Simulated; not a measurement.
```xyz
7
charge 0, multiplicity 1
Li   -2.4327   -1.3999   -0.1629
B    -0.2939   -1.1400    0.1461
Si    0.4644    0.7077   -0.0496
H     0.4849   -2.0164    0.4337
H     0.1001    1.2358   -1.4058
H    -0.2474    1.6071    0.9181
H     1.9245    1.0056    0.1205
```

Describe the molecule in this file.

The molecule is BH₄LiSi. SMILES: `[Li][BH][SiH3]`. Among its groups: Si–H bond, B–H bond. Coordination: 1 B trigonal planar; 1 Si tetrahedral.

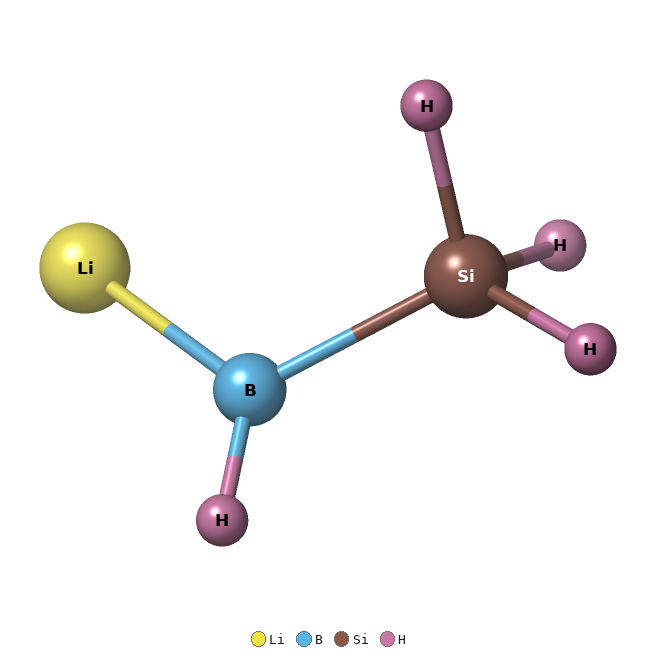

Figure made from data computed with an electronic-structure code.

Timing: the wB97M-V/def2-TZVPP run behind this (7 atoms in its input) needed 7 s of wall time on 2 threads of Arm Neoverse V1. The host was shared, and the program was a development build.
